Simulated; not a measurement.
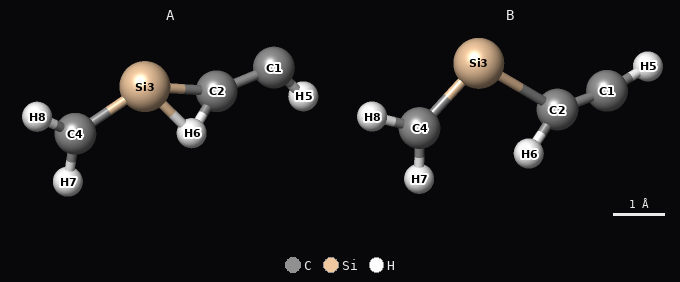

Two geometries of C3H4Si, drawn at one scale. One is the start of a relaxation, the other its converged end. A ball-and-stick model, seen at a tilt.

All numbers below come from RKS PBE-D4/def2-SVP. Settings: force threshold 0.03 eV/Å; at most 250 steps.

**Which geometry has the lower energy?**

Structure B is the relaxed one. It is one of the separated reactants of a reaction. The energy falls by 248.9 kJ/mol in 16 accepted moves (17 points after the start). Largest force component: 6.3 eV/Å at the start, 0.026 eV/Å at the end. The line search rejected the trial step at point 15 of the run. The atom that moves furthest after the best rigid fit is H5 (0.60 Å). Largest moves by element: H 0.60 Å, Si 0.56 Å, C 0.52 Å. Some distances before and after: Si3–H6 1.422 → 2.229 Å, C2–Si3 1.723 → 2.183 Å, C1–C2 1.308 → 1.243 Å, Si3–C4 1.701 → 1.750 Å. Bonds break: Si3–H6 (1.42 → 2.23 Å). Among the angles between lasting bonds that change: C2–C1–H5 119.7° → 170.9°, C2–Si3–C4 138.1° → 100.0°, Si3–C2–H6 55.5° → 77.8°.

The run behind this (8 atoms in its input) took 19 s (wall time) on 2 threads of Arm Neoverse V2. The command was `dft run in.yaml --threads 2 --pin off --events-out ev --progress --plain --max-ram 4352MiB`. The host was shared, and the program was a development build.
